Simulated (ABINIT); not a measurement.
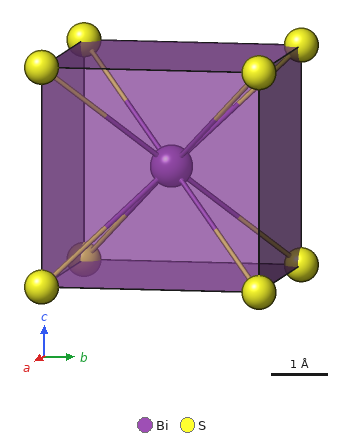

Figure 1. The input geometry (polyhedral view of the cell of the calculation, seen slightly off an axis; polyhedra are completed across the faces of the cell). An atom can appear more than once, as a periodic image.

# BiS: optical-spectrum calculation (part 1 of 2)

- system: BiS (Pm-3m, 2 atoms in the cell)
- method: Kohn-Sham DFT of a periodic cell, PBE, SG15 NC PBE v1.2, no spin polarisation (ABINIT 10.8.3)

The structure was made by swapping elements on the sites of another compound; it need not be a known phase.

Input
```
# Datasets
ndtset 3

# Pseudopotentials
pp_dirpath "./"
pseudos "Bi_ONCV_PBE-1.2.upf, S_ONCV_PBE-1.2.upf"

# Structure
acell 4.00294434 4.00294434 4.00294434 Angstrom
rprim
     1.0000000000     0.0000000000     0.0000000000
     0.0000000000     1.0000000000     0.0000000000
     0.0000000000     0.0000000000     1.0000000000
ntypat 2
znucl 83 16
natom 2
typat 1 2
xred
            1/2            1/2            1/2
            0.0            0.0            0.0

# Plane-wave basis
ecut 598.650497 eV

# k points
ngkpt 8 8 8
nshiftk 1
shiftk 0.5 0.5 0.5
istwfk *1

# Exchange and correlation
ixc 11

# Bands and occupations
occopt 3
tsmear 0.00183747

# SCF cycle
nstep 80

# Output
iomode 3
prteig 0
prtebands 0

# Dataset 1: ground state
nband1 15
tolvrs1 1.0e-12
prtden1 1
prtwf1 0
kptopt1 1

# Dataset 2: empty bands at fixed density
iscf2 -3
getden2 1
nband2 26
nbdbuf2 4
tolwfr2 1.0e-12
nstep2 120
prtden2 0
kptopt2 1

# Dataset 3: wave functions and velocity matrix elements in the full zone
optdriver3 8
wfk_task3 "wfk_optics_fullbz"
getwfk3 2
nband3 22
kptopt3 1
prtevk3 1
inclvkb3 2
```

File optic.abi
```
&FILES
 ddkfile_1 = 'runo_DS3_1_EVK.nc',
 ddkfile_2 = 'runo_DS3_2_EVK.nc',
 ddkfile_3 = 'runo_DS3_3_EVK.nc',
 wfkfile = 'runo_DS3_WFK.nc'
/
&PARAMETERS
 broadening = 0.001837,
 domega = 0.002,
 maxomega = 0.8,
 scissor = 0.000000,
 tolerance = 0.002
/
&COMPUTATIONS
 num_lin_comp = 1,
 lin_comp = 11,
 num_nonlin_comp = 0
/
```

Machine: 1 thread of AMD EPYC 7571, 176 GiB of memory available, shared host.

Command:
```bash
abinit run.abi > log 2>&1
optic optic.abi > optic.log 2>&1
```

What the program printed
```
.Version 10.8.3 of ABINIT
 DATASET    1 : space group Pm -3 m (#221); Bravais cP (primitive cubic)
================================================================================
 Values of the parameters that define the memory need for DATASET  1.
     intxc =       0    ionmov =       0      iscf =       7    lmnmax =       8
     lnmax =       8     mgfft =      32  mpssoang =       4    mqgrid =    3001
     natom =       2  nloc_mem =       1    nspden =       1   nspinor =       1
    nsppol =       1      nsym =      48    n1xccc =       0    ntypat =       2
    occopt =       3   xclevel =       2
       mpw =        2164          nfft =       32768          nkpt =          20
================================================================================
================================================================================

 DATASET    2 : space group Pm -3 m (#221); Bravais cP (primitive cubic)
================================================================================
 Values of the parameters that define the memory need for DATASET  2.
     intxc =       0    ionmov =       0      iscf =      -3    lmnmax =       8
     lnmax =       8     mgfft =      32  mpssoang =       4    mqgrid =    3001
     natom =       2  nloc_mem =       1    nspden =       1   nspinor =       1
    nsppol =       1      nsym =      48    n1xccc =       0    ntypat =       2
    occopt =       3   xclevel =       2
       mpw =        2164          nfft =       32768          nkpt =          20
================================================================================
================================================================================

 DATASET    3 : space group Pm -3 m (#221); Bravais cP (primitive cubic)
================================================================================
 Values of the parameters that define the memory need for DATASET  3.
     intxc =       0    ionmov =       0      iscf =       7    lmnmax =       8
     lnmax =       8     mgfft =      32  mpssoang =       4    mqgrid =    3001
     natom =       2  nloc_mem =       1    nspden =       1   nspinor =       1
    nsppol =       1      nsym =      48    n1xccc =       0    ntypat =       2
    occopt =       3   xclevel =       2
       mpw =        2164          nfft =       32768          nkpt =          20
================================================================================
================================================================================

--------------------------------------------------------------------------------
------------- Echo of variables that govern the present computation ------------
--------------------------------------------------------------------------------
 -outvars: echo values of preprocessed input variables --------
            acell      7.5644684999E+00  7.5644684999E+00  7.5644684999E+00 Bohr
              amu      2.08980370E+02  3.20660000E+01
             ecut      2.20000000E+01 Hartree
           getden1          0
           getden2          1
           getden3          0
           getwfk1          0
           getwfk2          0
           getwfk3          2
             iscf1          7
             iscf2         -3
             iscf3          7
              ixc          11
           jdtset        1    2    3
         kptrlatt        8    0    0      0    8    0      0    0    8
          kptrlen      6.05157480E+01
            natom           2
            nband1         15
            nband2         26
            nband3         22
           nbdbuf1          0
           nbdbuf2          4
           nbdbuf3          0
           ndtset           3
            ngfft          32      32      32
             nkpt          20
            nstep1         80
            nstep2        120
            nstep3         80
             nsym          48
           ntypat           2
           occopt           3
        optdriver1          0
        optdriver2          0
        optdriver3          8
           prtden1          1
           prtden2          0
           prtden3          1
        prtebands           0
           prteig           0
           prtevk1          0
           prtevk2          0
           prtevk3          1
            prtwf1          0
            prtwf2          1
            prtwf3          1
           shiftk      5.00000000E-01  5.00000000E-01  5.00000000E-01
          spgroup         221
           tolvrs1     1.00000000E-12
           tolvrs2     0.00000000E+00
           tolvrs3     0.00000000E+00
           tolwfr1     0.00000000E+00
           tolwfr2     1.00000000E-12
           tolwfr3     0.00000000E+00
           tsmear      1.83747000E-03 Hartree
            typat      1  2
         wfk_task1          0
         wfk_task2          0
         wfk_task3          7
           xangst      2.0014721700E+00  2.0014721700E+00  2.0014721700E+00
                       0.0000000000E+00  0.0000000000E+00  0.0000000000E+00
            xcart      3.7822342499E+00  3.7822342499E+00  3.7822342499E+00
                       0.0000000000E+00  0.0000000000E+00  0.0000000000E+00
             xred      5.0000000000E-01  5.0000000000E-01  5.0000000000E-01
                       0.0000000000E+00  0.0000000000E+00  0.0000000000E+00
            znucl       83.00000   16.00000

================================================================================

 chkinp: Checking input parameters for consistency, jdtset=   1.

 chkinp: Checking input parameters for consistency, jdtset=   2.

 chkinp: Checking input parameters for consistency, jdtset=   3.

================================================================================
== DATASET  1 ==================================================================

--- !DatasetInfo
iteration_state: {dtset: 1, }
dimensions: {natom: 2, nkpt: 20, mband: 15, nsppol: 1, nspinor: 1, nspden: 1, mpw: 2164, }
cutoff_energies: {ecut:  22.0, pawecutdg:  -1.0, }
electrons: {nelect:   2.10000000E+01, charge:   0.00000000E+00, occopt:   3.00000000E+00, tsmear:   1.83747000E-03, }
meta: {optdriver: 0, ionmov: 0, optcell: 0, iscf: 7, paral_kgb: 0, }
...

 Exchange-correlation functional for the present dataset will be:
  GGA: Perdew-Burke-Ernzerhof functional - ixc=11
  J.P.Perdew, K.Burke, M.Ernzerhof, PRL 77, 3865 (1996)

 Real(R)+Recip(G) space primitive vectors, cartesian coordinates (Bohr,Bohr^-1):
 R(1)=  7.5644685  0.0000000  0.0000000  G(1)=  0.1321970  0.0000000  0.0000000
 R(2)=  0.0000000  7.5644685  0.0000000  G(2)=  0.0000000  0.1321970  0.0000000
 R(3)=  0.0000000  0.0000000  7.5644685  G(3)=  0.0000000  0.0000000  0.1321970
 Unit cell volume ucvol=  4.3284784E+02 bohr^3
 Angles (23,13,12)=  9.00000000E+01  9.00000000E+01  9.00000000E+01 degrees

 getcut: wavevector=  0.0000  0.0000  0.0000  ngfft=  32  32  32
         ecut(hartree)=     22.000   => boxcut(ratio)=   2.00353

--- Pseudopotential description ------------------------------------------------
- pspini: atom type   1  psp file is ./Bi_ONCV_PBE-1.2.upf
  83.00000  15.00000  150105                  znucl, zion, pspdat
12 -101130 3 -1 602                           pspcod,pspxc,lmax,lloc,mmax
     nproj     2     2     2     2

- pspini: atom type   2  psp file is ./S_ONCV_PBE-1.2.upf
  16.00000   6.00000  150415                  znucl, zion, pspdat
12 -101130 1 -1 602                           pspcod,pspxc,lmax,lloc,mmax
     nproj     2     2     0     0

   1.49504725E+03                                ecore*ucvol(ha*bohr**3)
--------------------------------------------------------------------------------

================================================================================

--- !BeginCycle
iteration_state: {dtset: 1, }
solver: {iscf: 7, nstep: 80, nline: 4, wfoptalg: 0, }
tolerances: {tolvrs: 1.00E-12, }
...

     iter   Etot(hartree)      deltaE(h)  residm     vres2
 ETOT  1  -78.051428568706    -7.805E+01 3.083E-02 2.560E+02
 ETOT  2  -78.055099036838    -3.670E-03 1.759E-03 2.433E+02
 ETOT  3  -78.144044610662    -8.895E-02 1.117E-03 6.348E+00
 ETOT  4  -78.146085053522    -2.040E-03 1.787E-04 2.691E-02
 ETOT  5  -78.146096529740    -1.148E-05 7.685E-05 1.189E-03
 ETOT  6  -78.146096757760    -2.280E-07 6.657E-05 3.364E-04
 ETOT  7  -78.146096861687    -1.039E-07 2.050E-05 3.320E-07
 ETOT  8  -78.146096861710    -2.346E-11 4.247E-05 2.385E-07
 ETOT  9  -78.146096861783    -7.296E-11 1.327E-05 1.451E-10
 ETOT 10  -78.146096861781     2.061E-12 2.656E-05 6.032E-12
 ETOT 11  -78.146096861783    -1.776E-12 8.095E-06 1.248E-14

 At SCF step   11       vres2   =  1.25E-14 < tolvrs=  1.00E-12 =>converged.

 Cartesian components of stress tensor (hartree/bohr^3)
  sigma(1 1)=  3.71201409E-04  sigma(3 2)=  0.00000000E+00
  sigma(2 2)=  3.71201409E-04  sigma(3 1)=  0.00000000E+00
  sigma(3 3)=  3.71201409E-04  sigma(2 1)=  0.00000000E+00

--- !ResultsGS
iteration_state: {dtset: 1, }
comment   : Summary of ground state results
lattice_vectors:
- [  7.5644685,   0.0000000,   0.0000000, ]
- [  0.0000000,   7.5644685,   0.0000000, ]
- [  0.0000000,   0.0000000,   7.5644685, ]
lattice_lengths: [   7.56447,    7.56447,    7.56447, ]
lattice_angles: [ 90.000,  90.000,  90.000, ] # degrees, (23, 13, 12)
lattice_volume:   4.3284784E+02
convergence: {deltae: -1.776E-12, res2:  1.248E-14, residm:  8.095E-06, diffor: null, }
etotal    :  -7.81460969E+01
entropy   :   0.00000000E+00
fermie    :   9.32507622E-02
cartesian_stress_tensor: # hartree/bohr^3
- [  3.71201409E-04,   0.00000000E+00,   0.00000000E+00, ]
- [  0.00000000E+00,   3.71201409E-04,   0.00000000E+00, ]
- [  0.00000000E+00,   0.00000000E+00,   3.71201409E-04, ]
pressure_GPa:  -1.0921E+01
xred      :
- [  5.0000E-01,   5.0000E-01,   5.0000E-01, Bi]
- [  0.0000E+00,   0.0000E+00,   0.0000E+00,  S]
cartesian_forces: # hartree/bohr
- [ -0.00000000E+00,  -0.00000000E+00,  -0.00000000E+00, ]
- [ -0.00000000E+00,  -0.00000000E+00,  -0.00000000E+00, ]
force_length_stats: {min:   0.00000000E+00, max:   0.00000000E+00, mean:   0.00000000E+00, }
...

 Integrated electronic density in atomic spheres:
```

The ABINIT run behind this (2 atoms in its input) took 2.3 min (wall time) on one thread of AMD EPYC 7571. The machine was shared with other jobs.
